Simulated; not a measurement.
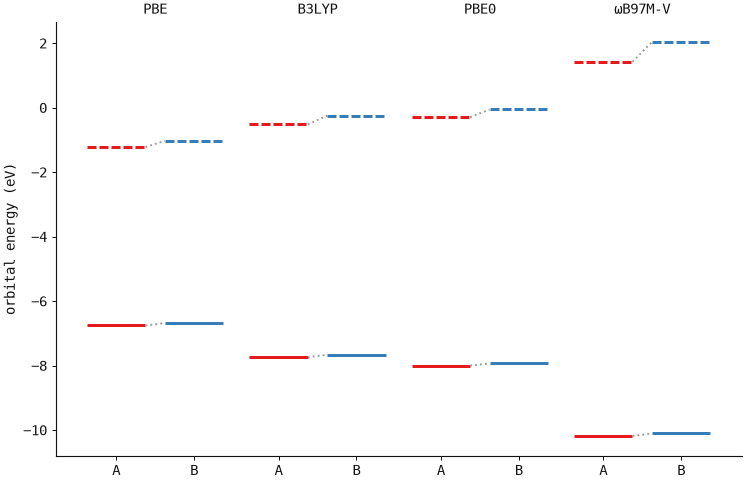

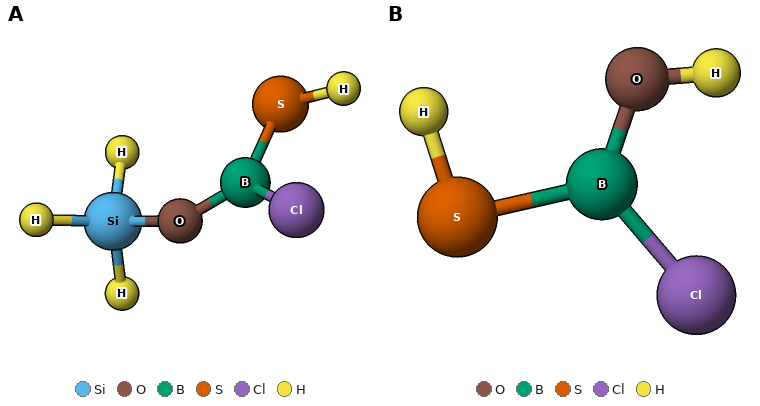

One change: A, BSiH₄SOCl (SMILES [SiH3]OB(S)Cl), becomes B, BH₂SOCl (SMILES OB(S)Cl). SiH₃ on O is replaced by H. HOMO (solid) and LUMO (dashed) computed in def2-TZVPP at PBE0-D4/def2-TZVP geometries, both minima by their frequencies, gas phase. Empty levels above zero depend strongly on the basis.

What does the change do to HOMO and LUMO?

PBE: the HOMO rises by 0.07 eV, the LUMO rises by 0.19 eV, and the separation goes from 5.53 to 5.66 eV. B3LYP: the HOMO rises by 0.07 eV, the LUMO rises by 0.27 eV, and the separation goes from 7.22 to 7.42 eV. PBE0: the HOMO rises by 0.07 eV, the LUMO rises by 0.24 eV, and the separation goes from 7.70 to 7.88 eV. ωB97M-V: the HOMO rises by 0.08 eV, the LUMO rises by 0.61 eV, and the separation goes from 11.61 to 12.14 eV.

Do the functionals agree on the effect?

They agree on the direction for both levels; the HOMO shift lies between 0.07 and 0.08 eV and the LUMO shift between 0.19 and 0.61 eV, while the separations themselves differ by up to 6.5 eV between functionals.

Known limits of this run: one conformer of each flexible molecule.
